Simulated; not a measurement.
Geometry relaxation, with input and output: TlGaI6 (part 1 of 3)

The run: geometry relaxation of TlGaI6 (P1, 8 atoms in the cell). Method and program: DFT, PBEsol, plane waves, PAW, no spin polarisation.

The structure was built on a prototype by a generator; it need not be a known phase.

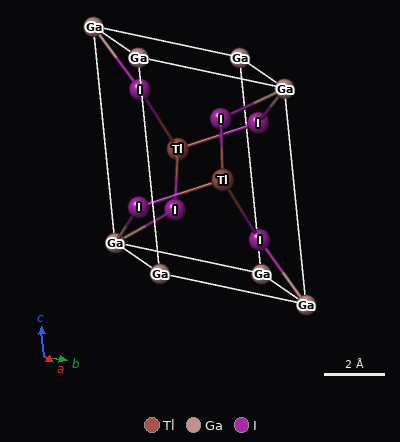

Figure 1. The starting structure (ball-and-stick view of the cell of the calculation, set on other vectors, seen slightly off an axis). Near neighbours in the crystal (not all of them lie inside the picture): Tl has 6 I at 2.98 to 3.13 Å; Ga has 6 I at 2.67 to 2.77 Å; I has 1 Ga at 2.67 to 2.77 Å and 1 Tl at 2.98 to 3.13 Å.

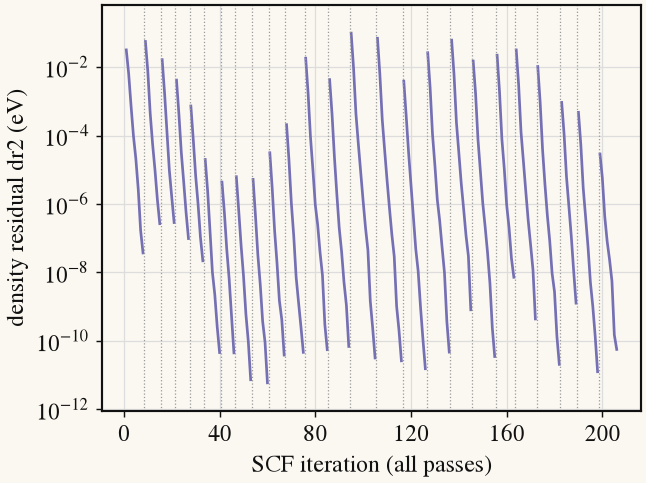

Figure 2. Convergence of the self-consistent field: density residual dr2 against the SCF iteration. The dotted lines part the SCF passes of the relaxation: geometry steps, rejected trials and re-solves on a re-selected basis. The 25 passes take 6 to 11 iterations each, 206 in all.

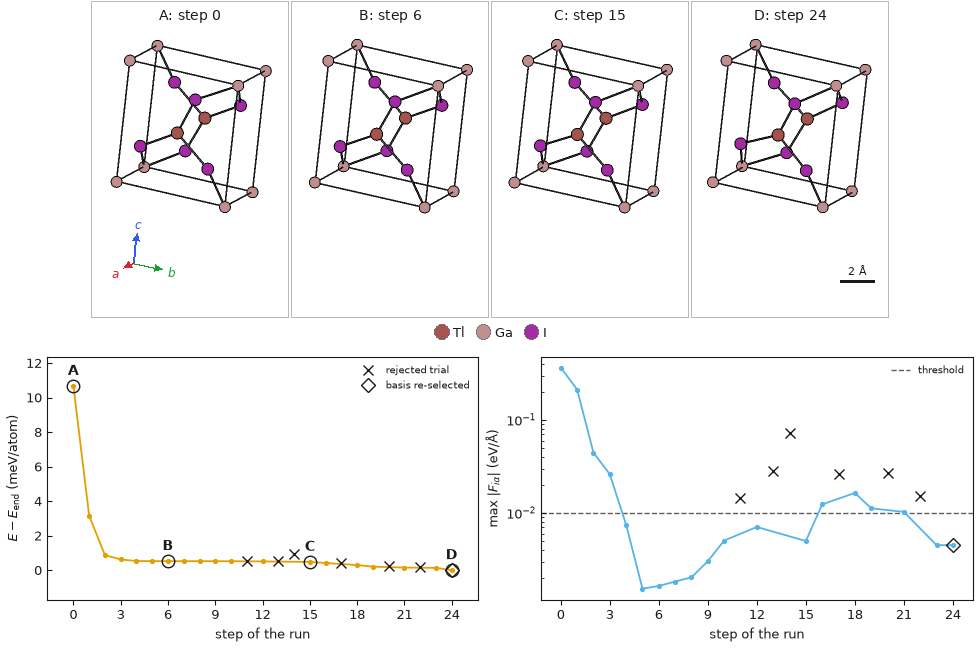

Figure 3. Frames of the relaxation (ball-and-stick view of the cell of the calculation, set on other vectors, seen slightly off an axis) above the curves, on which the letters mark them (the first geometry is step 0 here and step 1 in the log).

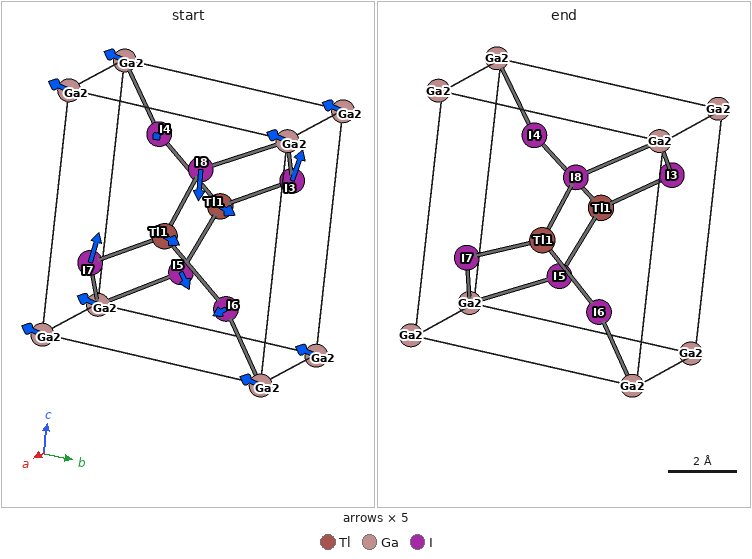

Figure 4. Before (left) and after (right) the relaxation, at one scale (ball-and-stick view of the cell of the calculation, set on other vectors, seen slightly off an axis). The blue arrows give the displacements (without the part carried along by the change of the cell), magnified 5 times. After 23 geometry steps the energy has fallen by 10.5 meV per atom. Largest force component: 0.37 eV/Å at the start, 0.0045 eV/Å at the end. The pressure goes from 1.01 to 0.00 GPa. The line search rejected the trial steps at points 11, 13, 14, 17, 20, 22 (counted from 0) and went back. The atom that moves furthest relative to the cell is I3 (0.20 Å). Largest moves by element: I 0.20 Å, Ga 0.18 Å, Tl 0.12 Å. The volume changes by +2.3 %, with a 6.984 → 7.154 Å (+2.4 %), b 7.014 → 7.123 Å (+1.6 %), c 7.675 → 7.729 Å (+0.7 %), α 90.7° → 89.9°, β 116.0° → 117.4°, γ 119.5° → 120.3°. Among the contacts that change: Ga2–I5 2.669 → 2.834 Å, Ga2–I3 2.753 → 2.875 Å, Tl1–I4 3.011 → 3.093 Å, Ga2–I4 2.700 → 2.764 Å. Among the angles that change: I3–Ga2–I5 90.2° → 79.1°, I3–Tl1–I7 179.2° → 170.1°, I7–Ga2–I8 89.1° → 97.5°. The space group stays P1 (No. 1). A last SCF at the same geometry on a re-selected plane-wave basis shifts the energy by −0.1 meV per atom. (Atoms are counted from 1 in the order of the input.)

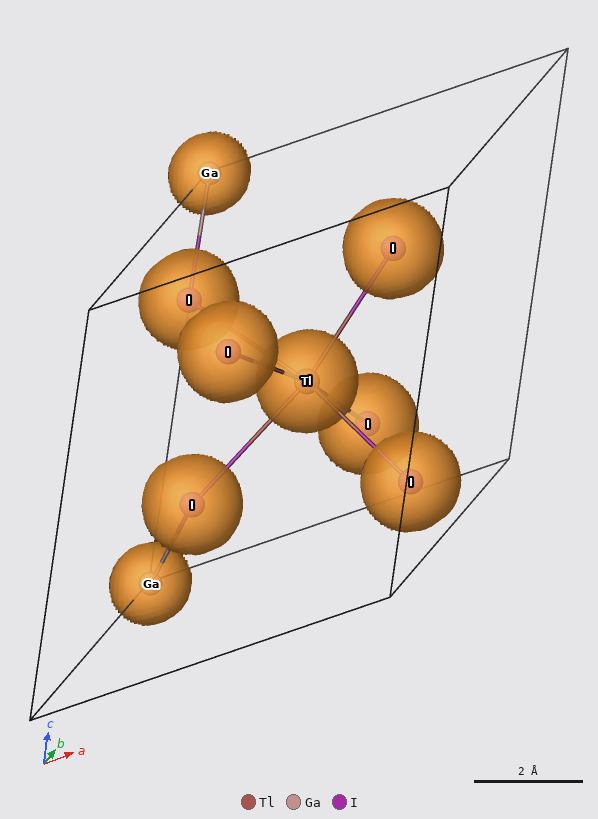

Figure 5. Isosurface of the valence charge density (pseudo) at 0.8 e/Å³ (orange), seen at an oblique angle. Sticks mark near contacts. The outline is the cell set on symmetry axes. At this value the density breaks into separate islands; it holds about 70 % of the electrons treated as valence (semicore included). It is pinched off along the Ga–I (2.71 Å), Tl–I (2.96 Å), Ga–I (2.76 Å) and Ga–I (2.83 Å) contacts. On the grid the lowest density along these lines, outside the cores, is 0.35 e/Å³ (Ga–I, 2.71 Å), 0.3 e/Å³ (Tl–I, 2.96 Å), 0.32 e/Å³ (Ga–I, 2.76 Å) and 0.28 e/Å³ (Ga–I, 2.83 Å). Core electrons are frozen (PAW), so the fields are smoothed inside the atomic spheres.

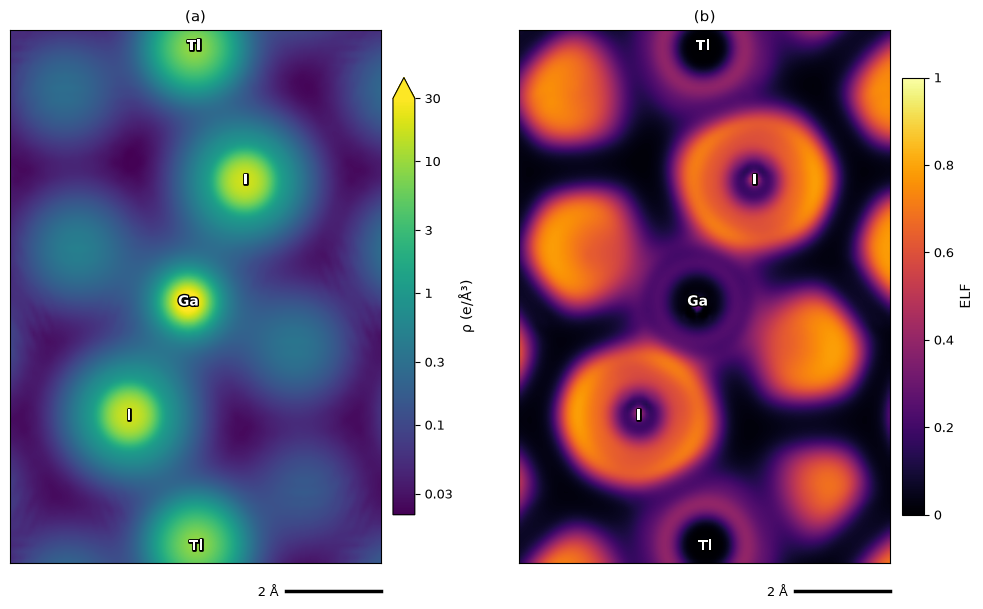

Figure 6. (a) valence charge density (pseudo); (b) ELF on the (011̄) plane of the conventional cell. Ga–I (2.71 Å): ρ at the midpoint is about 0.4 e/Å³, with its minimum of 0.35 e/Å³ about 1.2 Å from Ga; the ELF is about 0.70 at the midpoint. Ga–I (2.83 Å): the density is about 0.32 e/Å³ at the midpoint, with its minimum of 0.28 e/Å³ about 1.2 Å from Ga; the ELF is about 0.60 at the midpoint. Tl–I (3.03 Å): the density is about 0.26 e/Å³ at the midpoint; the ELF peaks at about 0.65 in the valence shell of I, 1.2 Å from its nucleus, and drops to about 0.25 between the two atoms. Tl–I (3.09 Å): the density is about 0.24 e/Å³ at the midpoint; the ELF peaks at about 0.70 in the valence shell of I, 1.2 Å from its nucleus, and drops to about 0.25 between the two atoms. Away from the nuclei the density in this plane falls to 0.02 e/Å³ at its lowest.

The input and output of the run follow.

### Input file
```yaml
crystal:
  lattice:
    - [3.5203510588, 2.0702587547, 6.6306655595]
    - [-3.4938662467, 2.1114709018, 6.6032992769]
    - [0.0489331723, -3.9896354369, 6.5566173367]
  atoms:
    - { symbol: Tl, position: [0.5099729187, 0.5022752482, 0.492361806] }
    - { symbol: Ga, position: [-5.27914e-05, 0.0017947846, -0.0054986834] }
    - { symbol: I, position: [0.5964609912, 0.9315656838, 0.2334025003] }
    - { symbol: I, position: [0.9425539796, 0.2320784526, 0.5892580265] }
    - { symbol: I, position: [0.7705395765, 0.3951336961, 0.0651675366] }
    - { symbol: I, position: [0.0630914265, 0.7699156415, 0.4078206888] }
    - { symbol: I, position: [0.4119829297, 0.0552474177, 0.7686580913] }
    - { symbol: I, position: [0.2368119828, 0.5870223383, 0.9488254961] }
kpoints:
  mp_grid: { grid: [4, 4, 4] }
hamiltonian:
  xc: pbesol
scf:
  occupations: { method: fermi_dirac, width: 0.05 }
relax:
  f_tol: 0.01
  cell: {}
  max_steps: 120
output:
  write_density: true
  write_potential: true
  elf: true
  volumetric_format: npy
```

Command:
```bash
dft run input.yaml --threads 4 --pin off --max-ram 4608MiB --backend cpu --events-out ev --progress --plain --runs-dir out
```

### What the program printed
```
Engine: dft, x86_64-unknown-linux-gnu
Pseudopotentials: kind: paw
Pseudopotential: Tl, paw, valence charge 13, recommended cutoff 420 eV (normal), Tl.paw
Pseudopotential: Ga, paw, valence charge 13, recommended cutoff 420 eV (normal), Ga.paw
Pseudopotential: I, paw, valence charge 17, recommended cutoff 420 eV (normal), I.paw
Functional definition: PBEsol
  exchange = pbesol_x
  correlation = pbesol_c
Crystal: 8 atoms, lattice volume = 281.315 Å³
Basis set: ecut = 420 eV, 5475 PW (Γ), exchange–correlation on 108×108×108 points (8 copies of the dense FFT grid, shifted against one another)
Bands: 77, of which v1, the nominal top of the filled ones, is band 64 counted from 1 (63 counted from 0)
Symmetry: 1 space group operations
Space group: P1 (ITA 1), of the structure as read, at distance tolerance 6.6e-5 Å
k-points: 36 of 64 (time reversal used)
Non-local potential: Tl, projectors of the file, l = 0: 2, l = 1: 2, l = 2: 2, l = 3: 1
Non-local potential: Ga, projectors of the file, l = 0: 2, l = 1: 2, l = 2: 3, l = 3: 1
Non-local potential: I, projectors of the file, l = 0: 2, l = 1: 2, l = 2: 2, l = 3: 2
PAW form: soft (Blöchl's): semilocal exchange-correlation on the pseudo side does not see the compensation charge
PAW frozen core: Tl, regenerated for the run's functional, and the local potential with it (the file was generated under x = pbe(κ = 0.804, μ = 0.2195149727645171), c = pbe(β = 0.06672455060314922))
PAW frozen core: Ga, regenerated for the run's functional, and the local potential with it (the file was generated under x = pbe(κ = 0.804, μ = 0.2195149727645171), c = pbe(β = 0.06672455060314922))
PAW frozen core: I, regenerated for the run's functional, and the local potential with it (the file was generated under x = pbe(κ = 0.804, μ = 0.2195149727645171), c = pbe(β = 0.06672455060314922))
PAW one-centre angular grid: Tl, 590 points (default); XC on 64 Gauss nodes
PAW one-centre angular grid: Ga, 590 points (default); XC on 64 Gauss nodes
PAW one-centre angular grid: I, 590 points (default); XC on 64 Gauss nodes
Initial density: superposition of atomic densities (neutral atoms: chi_scale 0, normalization atom), corrected by the library's trained network
Initial wavefunctions: pseudopotential atomic-orbital guess
Functional: x = pbesol(κ = 0.804, μ = 0.12345679012345678), c = pbesol(β = 0.046)
SCF iter   1: F=—  HF=-59634.352299 eV  |F-HF|=—  |Δ(HF+E_count)|=         —  Δρ=2.80e-3  dr2=3.18e-2  ethr=1.77e-3  ⟨swp⟩=6.8  Hψ=11425  notcnv=0  defer=134
preconditioner: auto → Resta (q_TF=auto, 2.393 Å⁻¹)  ε∞=3.2  [insulator: Δε(μ)=0.266 eV  Ē_g=12.184 eV  σ=0.050 eV  W_gap=0.78  n_scr=58 (ndim 8)  ℏωp=18.3 eV  f_vac=0.054  D(μ)=0.66/eV (n_scr^D=0)  ε∞_Penn≈3.2]
SCF iter   2: F=—  HF=-59634.340852 eV  |F-HF|=—  |Δ(HF+E_count)|=   1.14e-2  Δρ=1.64e-3  dr2=6.40e-3  ethr=2.48e-5  ⟨swp⟩=2.0  Hψ=4620  notcnv=0  defer=203
SCF iter   3: F=—  HF=-59634.340281 eV  |F-HF|=—  |Δ(HF+E_count)|=   5.71e-4  Δρ=4.70e-4  dr2=7.31e-4  ethr=5.00e-6  ⟨swp⟩=2.0  Hψ=4593  notcnv=0  defer=203
SCF iter   4: F=—  HF=-59634.340177 eV  |F-HF|=—  |Δ(HF+E_count)|=   1.05e-4  Δρ=1.86e-4  dr2=9.72e-5  ethr=5.71e-7  ⟨swp⟩=2.0  Hψ=3704  notcnv=0  defer=203
SCF iter   5: F=—  HF=-59634.340136 eV  |F-HF|=—  |Δ(HF+E_count)|=   4.09e-5  Δρ=7.22e-5  dr2=2.10e-5  ethr=7.59e-8  ⟨swp⟩=2.1  Hψ=3792  notcnv=0  defer=203
SCF iter   6: F=—  HF=-59634.340141 eV  |F-HF|=—  |Δ(HF+E_count)|=   5.17e-6  Δρ=2.82e-5  dr2=2.71e-6  ethr=1.64e-8  ⟨swp⟩=2.0  Hψ=3774  notcnv=0  defer=203
SCF iter   7: F=—  HF=-59634.340144 eV  |F-HF|=—  |Δ(HF+E_count)|=   2.94e-6  Δρ=5.73e-6  dr2=1.67e-7  ethr=2.12e-9  ⟨swp⟩=2.0  Hψ=3774  notcnv=0  defer=203
SCF iter   8: F=-59634.340144 eV  HF=-59634.340144 eV  |F-HF|=2.07e-9  |Δ(HF+E_count)|=   1.33e-7  Δρ=2.47e-6  dr2=3.70e-8  ethr=7.81e-11  ⟨swp⟩=9.0  Hψ=16954  notcnv=0
SCF 1 converged in 8 iterations: F = -59634.340144 eV  dr2 = 3.70e-8
  greatest PAW one-centre occupation: 0.999 electrons in one spin orbital (limit 2), on the I atom at site 4 (counted from 0), in its partial waves of l = 2
relax step   1: F+E_penalty+E_count = -59634.34014385 eV  Δ(F+E_penalty+E_count) = +0.000e0 eV  max|allowed force component| = 3.654e-1 eV/Å  Δτ_max = 0.0000 Å  P = +1.014 GPa  Ω = 281.315 Å³  (8 SCF iters, dr2 threshold 1.00e-7 eV, accepted)
Crystal: 8 atoms, lattice volume = 287.465 Å³
Basis set: ecut = 420 eV, 5579 PW (Γ), exchange–correlation on 108×108×108 points (8 copies of the dense FFT grid, shifted against one another)
Initial density: handed on by an earlier stage of this run
Initial wavefunctions: those handed on with the density
iter 1 solved again at ethr=4.19e-5 eV; its pass at ethr=3.10e-3 eV (dr2=5.36e-2 eV) is discarded
SCF iter   1: F=—  HF=-59634.418482 eV  |F-HF|=—  |Δ(HF+E_count)|=         —  Δρ=5.36e-3  dr2=5.60e-2  ethr=4.19e-5  ⟨swp⟩=3.7  Hψ=14127  notcnv=0
preconditioner: auto → Resta (q_TF=auto, 2.384 Å⁻¹)  ε∞=3.2  [insulator: Δε(μ)=0.168 eV  Ē_g=12.099 eV  σ=0.050 eV  W_gap=0.61  n_scr=58 (ndim 8)  ℏωp=18.1 eV  f_vac=0.052  D(μ)=0.80/eV (n_scr^D=0)  ε∞_Penn≈3.2]
SCF iter   2: F=—  HF=-59634.401873 eV  |F-HF|=—  |Δ(HF+E_count)|=   1.66e-2  Δρ=2.33e-3  dr2=7.55e-3  ethr=4.19e-5  ⟨swp⟩=2.1  Hψ=5497  notcnv=0  defer=1
SCF iter   3: F=—  HF=-59634.400236 eV  |F-HF|=—  |Δ(HF+E_count)|=   1.64e-3  Δρ=4.84e-4  dr2=4.47e-4  ethr=5.90e-6  ⟨swp⟩=2.0  Hψ=4864  notcnv=0
SCF iter   4: F=—  HF=-59634.400314 eV  |F-HF|=—  |Δ(HF+E_count)|=   7.82e-5  Δρ=1.28e-4  dr2=5.65e-5  ethr=3.49e-7  ⟨swp⟩=2.0  Hψ=3986  notcnv=0
SCF iter   5: F=—  HF=-59634.400308 eV  |F-HF|=—  |Δ(HF+E_count)|=   5.75e-6  Δρ=5.66e-5  dr2=9.81e-6  ethr=4.42e-8  ⟨swp⟩=2.1  Hψ=3996  notcnv=0
SCF iter   6: F=—  HF=-59634.400305 eV  |F-HF|=—  |Δ(HF+E_count)|=   3.57e-6  Δρ=1.74e-5  dr2=1.34e-6  ethr=7.66e-9  ⟨swp⟩=2.0  Hψ=3865  notcnv=0
SCF iter   7: F=-59634.400306 eV  HF=-59634.400305 eV  |F-HF|=3.30e-8  |Δ(HF+E_count)|=   7.60e-7  Δρ=7.79e-6  dr2=2.65e-7  ethr=6.25e-10  ⟨swp⟩=10.0  Hψ=19156  notcnv=0
SCF 2 converged in 7 iterations: F = -59634.400306 eV  dr2 = 2.65e-7
relax step   2: F+E_penalty+E_count = -59634.40030551 eV  Δ(F+E_penalty+E_count) = -6.016e-2 eV  max|allowed force component| = 2.121e-1 eV/Å  Δτ_max = 0.1203 Å  P = -0.130 GPa  Ω = 287.465 Å³  energy of the carried Pulay correction = -1.092e-3 eV  (7 SCF iters, dr2 threshold 8.00e-7 eV, accepted)
[... from here on the SCF iterations and repeated set-up lines of each step are left out, up to the last step ...]
SCF 3 converged in 6 iterations: F = -59634.418521 eV  dr2 = 2.86e-7
relax step   3: F+E_penalty+E_count = -59634.41852093 eV  Δ(F+E_penalty+E_count) = -1.822e-2 eV  max|allowed force component| = 4.444e-2 eV/Å  Δτ_max = 0.0670 Å  P = -0.146 GPa  Ω = 288.367 Å³  energy of the carried Pulay correction = -1.250e-3 eV  (6 SCF iters, dr2 threshold 8.00e-7 eV, accepted)
SCF 4 converged in 6 iterations: F = -59634.420545 eV  dr2 = 9.73e-8
```

The PBEsol relaxation behind this (8 atoms in its input) needed 15 min of wall time on 4 threads of Intel Xeon at 2.5 GHz (Skylake/Cascade Lake), with a peak memory of 1.2 GiB. The host was shared, and the program was a development build.
